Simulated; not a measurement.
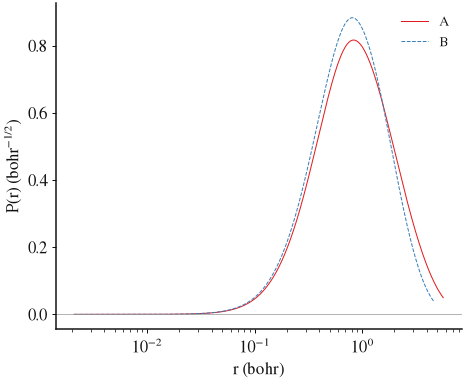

Two charge states of chromium were computed: Cr²⁺ in [Ar] 3d4 (both spins equally filled); Cr⁺ in [Ar] 3d5 (3d: 3 up, 2 down). Level of theory: non-relativistic Kohn-Sham, TPSS, spin-polarised, spherical densities, point nucleus. Computed with the in-house radial solver.

The plot shows P(r) = r R(r) of the 3d down orbital in both runs.

Q: Which curve belongs to which run?

Answer: A is Cr⁺ in [Ar] 3d5 (3d: 3 up, 2 down) (⟨r⟩ = 1.42 bohr, eigenvalue −9.22 eV); B is Cr²⁺ in [Ar] 3d4 (both spins equally filled) (⟨r⟩ = 1.22 bohr, eigenvalue −22.8 eV). Fewer electrons screen less, so the orbital shrinks.

Timing: two timed runs behind this needed 0.12 s of wall time each, on one thread (processor not recorded).
